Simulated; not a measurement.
# Free surface of liquid mixture of diethyl ether and H₂O at 300 K: density of states

Free surface of liquid mixture of diethyl ether and H₂O at 300 K. The cell, 75 atoms, is a snapshot of molecular dynamics with a classical force field. A PBE calculation by the program (a plane-wave cutoff of 420 eV and the Γ point alone). The curves show what each element contributes.

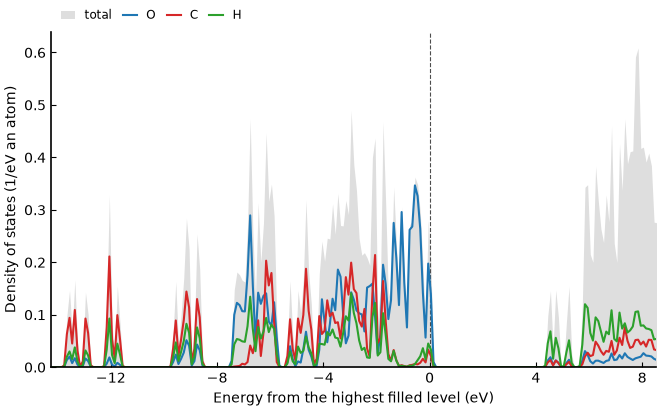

Filled and empty levels are 4.5 eV apart. Only the Γ point was run; other k-points may narrow this a little. The uppermost 1.5 eV of filled states are mostly O p (about 90 %). In the first eV above the gap, H s has the largest share (about 40 %). Above the gap the curves fall short of the total, since atomic orbitals describe the empty states only in part. Gaps from PBE are as a rule too small. Another cell of the same composition would give somewhat different levels, above all at the edges of the gap, where single levels can stand apart from the rest.

Run time: 10 s on 4 threads of Arm Neoverse V2, shared host (SCF and DOS, PBE+D3(BJ), H50C12O13, 75 atoms, k-mesh 1×1×1, cutoff 420 eV).
